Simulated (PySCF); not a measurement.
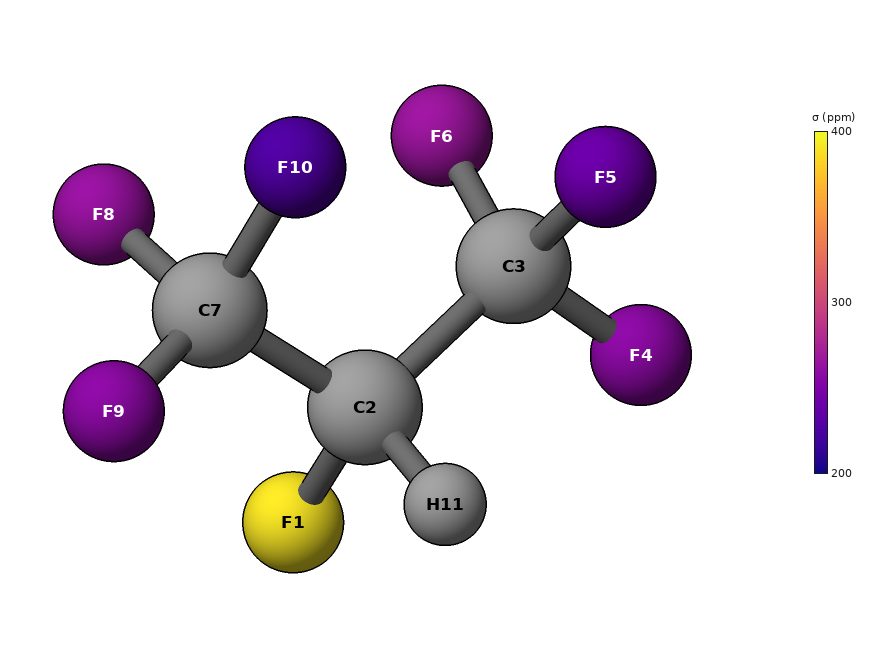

Atoms are coloured by their isotropic NMR shieldings (F only, the others grey). Geometry: a frame of a GFN2-xTB molecular-dynamics simulation, not a minimum. Level of theory: GIAO PBE0/pcSseg-1 NMR shielding, non-relativistic, gas phase (PySCF 2.14.0).

Which F atom is the most shielded (lowest chemical shift)?

Answer. F1 (390.3 ppm).

Which F atom is the least shielded (highest chemical shift)?

Answer. F10 (227.7 ppm).

How wide is the range of F shifts?

Answer. 162.6 ppm.

List the isotropic NMR shieldings of the F atoms.

| atom | σ (ppm) |
| --- | --- |
| F1 | 390.3 |
| F4 | 258.4 |
| F5 | 240.9 |
| F6 | 266.7 |
| F8 | 264.1 |
| F9 | 257.9 |
| F10 | 227.7 |

The PBE0/pcSseg-1 NMR shielding run behind this (11 atoms in its input) took 60 s on one thread (processor not recorded).
